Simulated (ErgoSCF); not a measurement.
**MnH (SMILES [H][Mn]) at 6 levels**

Aim: a comparison of 6 runs (UHF/STO-3G, UHF/3-21G, UHF/6-31G**, UB3LYP/6-31G*, UB3LYP/def2-SVPD, UBP86/def2-TZVP) of MnH. 

Program for the calculation: ErgoSCF 3.8.

3 further runs of the same task are left out: 2 that didn't finish, 1 set aside as unsound or not needed.

## 1. The structure to begin with

MnH: 2 atoms, total charge 0, spin state septet. SMILES: `[H][Mn]`. Geometry: a GFN2-xTB relaxation, a rough one for these elements and not checked as a minimum.

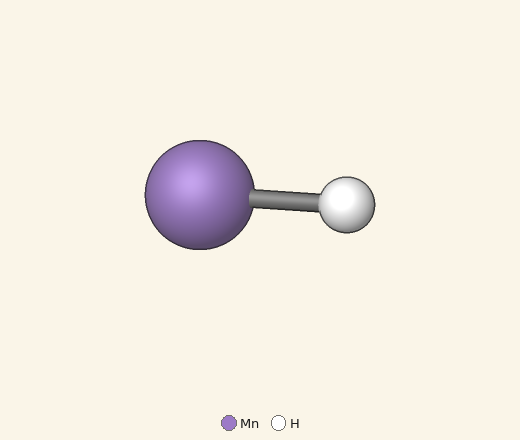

The structure, seen from a chosen angle (manganese light purple, hydrogen white).

## 2. A single-point energy at UHF/STO-3G (run 1)

Input file input.ego:

```
set_nthreads(1)
basis = "STO-3G"
scf.output_mulliken_pop = 1
spin_polarization = 6
tmpdir = "."
scf.use_diagonalization = 1
scf.max_number_of_iterations = 120
molecule_inline
Mn 0.00056692 0.01111159 -1.53453320
H  -0.00056692 -0.01111159 1.53453320
EOF
run "HF"
```

The basis set STO-3G is read from a file made from the Basis Set Exchange's data (not shown).

The run is started by

```bash
$ ergo input.ego
```

The log of the run:

```text
[...]
INSC SCF_general constructor, number of basis functions: 19
[...]
INSC Energy   1 =       -962.91309148537
[...]
INDE E_LUMO =          0.21517043543
[...]
INSC Energy  15 =      -1138.18730598620  ( diff     -0.000000000001364 )
[...]
RESC CONVERGED after  15 iterations.
RESC FINAL ENERGY:      -1138.18730598620
RESC FINAL <S2> =         12.00239562899
[...]
INSC SCF: dipole_moment_x [atomic units] =       0.00019764
INSC SCF: dipole_moment_y [atomic units] =       0.00387377
INSC SCF: dipole_moment_z [atomic units] =      -0.53497517
[...]
```

Wall time 2.1 s (1 thread of Arm Neoverse V1, shared host); peak memory 0.26 GiB.

## 3. The energy at UHF/3-21G (run 2)

Input file mol.xyz:

```xyz
2

Mn     0.000300     0.005880    -0.812040
H     -0.000300    -0.005880     0.812040
```

Input file ergo.in:

```
set_nthreads(1)
molecule "mol.xyz"
scf.output_mulliken_pop = 1
scf.use_diagonalization = 1
tmpdir = "."
spin_polarization = 6
scf.max_number_of_iterations = 120
basis = "3-21G"
run "HF"
```

The basis set 3-21G is read from a file made from the Basis Set Exchange's data (not shown).

The run is started by

```bash
$ ergo ergo.in
```

The log of the run:

```text
[...]
INSC SCF_general constructor, number of basis functions: 29
[...]
INSC Energy   1 =       -722.47377586894
[...]
INDE E_LUMO =          0.02723218678
[...]
INSC Energy  18 =      -1144.75167762353  ( diff     -0.000000000004320 )
[...]
RESC CONVERGED after  18 iterations.
RESC FINAL ENERGY:      -1144.75167762353
RESC FINAL <S2> =         12.00446919358
[...]
INSC SCF: dipole_moment_x [atomic units] =       0.00017080
INSC SCF: dipole_moment_y [atomic units] =       0.00334764
INSC SCF: dipole_moment_z [atomic units] =      -0.46231631
[...]
```

It took 2.6 s on 1 thread of Arm Neoverse V1, shared host; peak memory 0.26 GiB.

Run 3 isn't shown in full; the table further down has it.

## 4. The energy at UB3LYP/6-31G(d) (spherical functions) (run 4)

mol.xyz is that of step 3.

Input file job.ego:

```
set_nthreads("env")
molecule "mol.xyz"
scf.use_diagonalization = 1
scf.max_number_of_iterations = 120
scf.output_mulliken_pop = 1
basis = "6-31G*"
XC.sparse_mode = 0
charge = 0
XC.radint = 1e-11
XC.angint = 41
spin_polarization = 6
tmpdir = "."
run "B3LYP-G"
```

The basis set 6-31G* is read from a file made from the Basis Set Exchange's data (not shown).

The run is started by

```bash
$ ergo job.ego
```

The log of the run:

```text
[...]
INDF Weighted mixed functional:
[...]
INSC Energy   1 =       -626.16527643073
[...]
INDE E_LUMO =         -0.09954797932
[...]
INSC Energy  17 =      -1151.41763912551  ( diff     -0.000000000004547 )
[...]
RESC CONVERGED after  17 iterations.
RESC FINAL ENERGY:      -1151.41763912551
RESC FINAL <S2> =         12.00200233651
[...]
INSC SCF: dipole_moment_x [atomic units] =       0.00015262
INSC SCF: dipole_moment_y [atomic units] =       0.00299139
INSC SCF: dipole_moment_z [atomic units] =      -0.41312292
[...]
```

Run time: 12 s. Hardware: 1 thread of Arm Neoverse V1, shared host; peak memory 0.26 GiB.

Run 5 isn't shown in full; the table further down has it.

## 5. The energy at UBP86/def2-TZVP (run 6)

Input file run.inp:

```
set_nthreads("env")
scf.use_diagonalization = 1
spin_polarization = 6
basis = "def2-TZVP"
XC.radint = 1e-11
scf.max_number_of_iterations = 120
tmpdir = "."
XC.angint = 41
scf.output_mulliken_pop = 1
XC.sparse_mode = 0
molecule_inline
Mn   0.00056692   0.01111159  -1.53453320
H   -0.00056692  -0.01111159   1.53453320
EOF
run "BP86"
```

The basis set def2-TZVP is read from a file made from the Basis Set Exchange's data (not shown).

The run is started by

```bash
$ ergo < run.inp
```

The log of the run:

```text
[...]
INDF Weighted mixed functional:
[...]
INSC Energy   1 =       -522.77128905187
[...]
INDE E_LUMO =         -0.14349430906
[...]
INSC Energy  21 =      -1151.69535224332  ( diff     -0.000000000005912 )
[...]
RESC CONVERGED after  21 iterations.
RESC FINAL ENERGY:      -1151.69535224332
RESC FINAL <S2> =         12.00341110272
[...]
INSC SCF: dipole_moment_x [atomic units] =       0.00011941
INSC SCF: dipole_moment_y [atomic units] =       0.00234034
INSC SCF: dipole_moment_z [atomic units] =      -0.32320289
[...]
```

Wall time 10 s (1 thread of Arm Neoverse V1, shared host); peak memory 0.26 GiB.

## 6. The series

| run | level | integration grid | radint | energy (Eh) | dipole moment (D) | ⟨S²⟩ | wall time |
| --- | --- | --- | --- | --- | --- | --- | --- |
| 1 | UHF/STO-3G | – | – | -1138.187306 | 1.36 | 12.002 | 2.1 s |
| 2 | UHF/3-21G | – | – | -1144.751678 | 1.18 | 12.004 | 2.6 s |
| 3 | UHF/6-31G** (spherical functions) | – | – | -1150.260500 | 1.37 | 12.004 | 13 s |
| 4 | UB3LYP/6-31G* (spherical functions) | Turbo | 1e-11 | -1151.417639 | 1.05 | 12.002 | 12 s |
| 5 | UB3LYP/def2-SVPD | Turbo | 1e-11 | -1151.410117 | 0.81 | 12.003 | 17 s |
| 6 | UBP86/def2-TZVP | Turbo | 1e-11 | -1151.695352 | 0.82 | 12.003 | 10 s |

## 7. Outcome

| quantity | value |
| --- | --- |
| run 6: total energy | -1151.69535 Eh |
| run 6: dipole moment | 0.82 D |
| run 6: ⟨S²⟩ | 12.003 |

What this shows: The dipole moment (its size) runs from 0.81 D (UB3LYP/def2-SVPD) to 1.37 D (UHF/6-31G**). The two ends differ in method and basis. Totals of different functionals can't be ranked against each other. In run 1 the basis is minimal, so the values are rough. All runs together took 56 s, the longest 17 s.
